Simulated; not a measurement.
# Structure of NaF

NaF in the hexagonal space group P6₃/mmc, with a = 3.892 Å and c = 4.585 Å. Cell and atoms were relaxed with PBEsol.

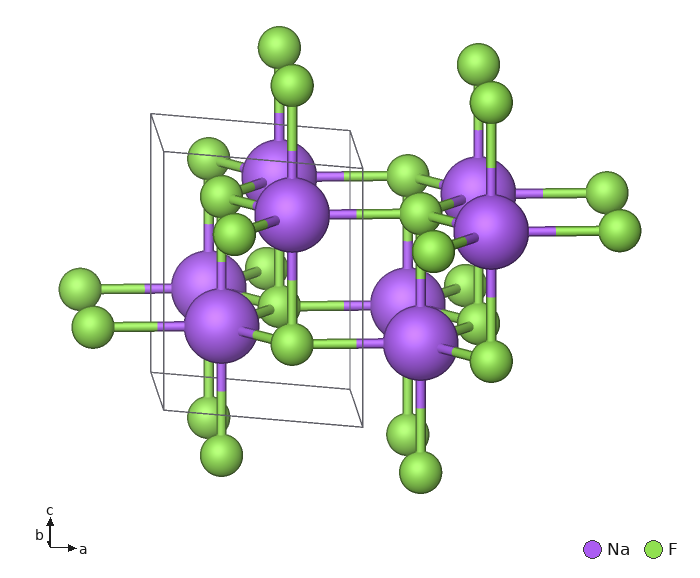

Thin lines mark the conventional cell. Atoms beyond the cell are drawn where they complete the neighbours of those inside.

Each Na has five F neighbours, 2.25–2.29 Å away, at the corners of a trigonal bipyramid. The NaF₅ trigonal bipyramids share edges and corners with one another. Each F is bound to five Na. Taken together, the bonds run through the whole crystal in three dimensions.

With 2 formula units in a cell of 60.1 Å³ the density is 2.32 g/cm³. This arrangement was built for the calculation; it isn't taken from a measured crystal.

Run time: 13 s on 4 threads of Arm Neoverse N1, shared host (cell relaxation, PBEsol, NaF, 4 atoms, k-mesh 6×6×4, cutoff 420 eV).
